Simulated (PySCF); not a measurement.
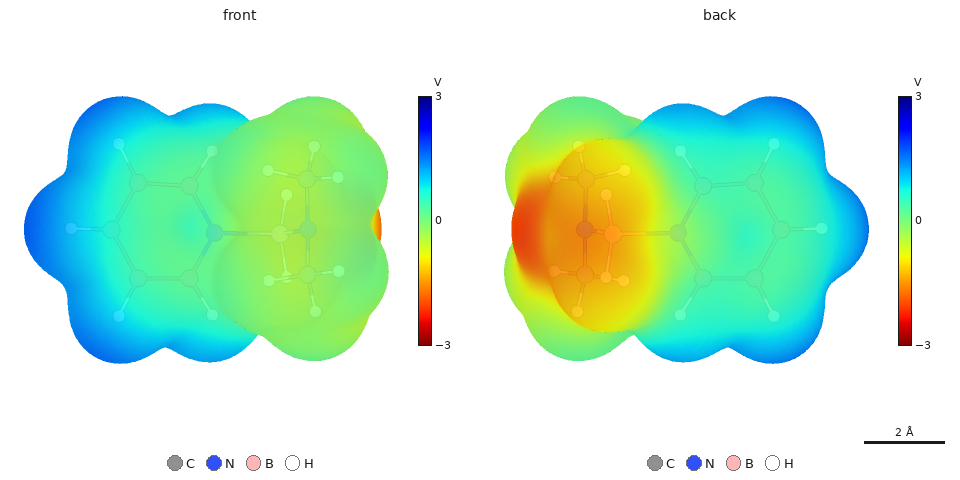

Figure 1: C7H13BN2 (SMILES CN(C)[BH2-][n+]1ccccc1). The electrostatic potential painted on the density surface at 0.002 e/bohr³, seen from the front and from behind; the colour scale runs from red (negative) to blue (positive).

Geometry: PBE0-D3(BJ)/def2-SVP.

These are results of wB97X-D/def2-SVPD, SCF density, gas phase (PySCF 2.14.0), not measurements.

```xyz
23

C     2.1169   -1.1268    0.0861
N     1.8732    0.2705   -0.0991
C     1.8854    1.0220    1.1182
B     0.9462    0.6949   -1.1867
N    -0.5890    0.2948   -0.6732
C    -1.2617    1.1348    0.1236
C    -2.4322    0.7565    0.7671
C    -2.9204   -0.5340    0.5743
C    -2.2164   -1.3987   -0.2610
C    -1.0536   -0.9457   -0.8691
H     3.0234   -1.2994    0.6955
H     2.2664   -1.6182   -0.8879
H     1.2893   -1.6725    0.6068
H     2.7940    0.8111    1.7121
H     1.8682    2.1009    0.8983
H     1.0200    0.8104    1.7966
H     1.0856    0.0483   -2.2199
H     0.8966    1.9122   -1.3319
H    -0.8300    2.1330    0.2211
H    -2.9534    1.4720    1.4051
H    -3.8389   -0.8610    1.0667
H    -2.5641   -2.4155   -0.4498
H    -0.4597   -1.5659   -1.5435
```

**Describe the electrostatic potential map.**

The most negative region (about −2.1 V, or −48 kcal/mol for a unit charge) lies over N2, the most positive (about +1.6 V, or +37 kcal/mol for a unit charge) over H20 and H21. N2 is a likely acceptor of a hydrogen bond.

**How polar is the molecule by this calculation?**

Its dipole moment is 6.26 D.

Cost: the TDDFT wB97X-D/def2-SVPD run behind this (23 atoms in its input) took 5.8 min of wall time on one thread of Arm Neoverse V1, with a peak memory of 1.5 GiB. The host was shared with other jobs, which can slow a run.
